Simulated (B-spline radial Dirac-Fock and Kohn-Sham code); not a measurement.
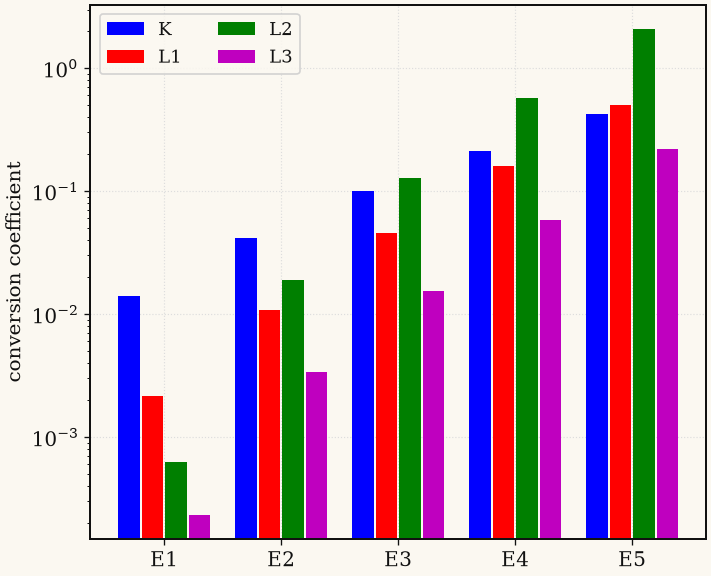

Internal conversion coefficients by shell for electric multipoles at a transition energy of 526 keV (K and L shells). Species: rutherfordium (Z = 104). Level of theory: a Dirac–Hartree–Slater potential of the neutral atom, no hole, surface-current nucleus; calculated with a B-spline radial atomic code.

What are the L1 : L2 : L3 ratios for E1?

Answer. 9.26 : 2.68 : 1.

Which of the shells shown converts most for E1?

Answer. K, with α = 0.0141 out of 0.0171 for those shown.

How does the sum of the shells shown change with multipole order?

Answer. From 0.0171 for E1 to 3.23 for E5.
